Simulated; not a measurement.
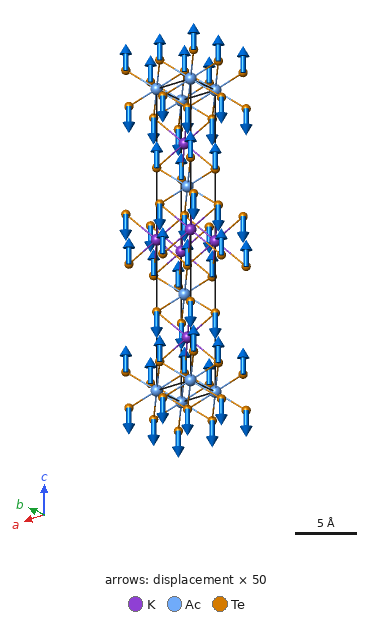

A relaxation of a crystal of KAcTe$_{2}$ (built on the NaFeO2 type) (coarse preliminary run). The starting structure is drawn; blue arrows show the displacements (the part carried along by the change of the cell is left out), 50 times their true length.

A ball-and-stick model of the conventional cell (3 times the calculation's cell), seen from a free direction. Lengths and directions refer to the drawn axes.

Case: volume 42.730 Å^3/atom.

These are results of DFT PBE, scalar-relativistic, plane waves, PAW, not measurements. (plane-wave cutoff 600 eV; k-point mesh 6 × 6 × 6; occupations gaussian; smearing width 0.05 eV; no spin polarisation; cell relaxed at fixed volume; force threshold 0.04 eV/Å; at most 40 steps)

**What did the optimiser do to the structure, and how much energy did it gain?**

The energy falls by 3.2 meV per atom in 2 accepted moves (3 points after the start). The largest force component goes from 0.2 to 0.0061 eV/Å. The pressure goes from 0.16 to −0.28 GPa. The SCF was repeated once at an unchanged geometry on a basis and grid sized afresh for the cell, which shifted the energy by less than 0.05 meV per atom at most. The largest moves relative to the cell, 0.045 Å, are those of Te atoms. K and Ac stay in place. The drawn cell changes at constant volume: a = b 4.832 → 4.864 Å (+0.7 %), c 25.357 → 25.021 Å (−1.3 %). Near-neighbour distances that change, for instance: K–Te 3.681 → 3.646 Å, Ac–Te 3.334 → 3.361 Å. The space group stays R-3m (No. 166). The run took of the order of 2.5 core-minutes on a shared host.
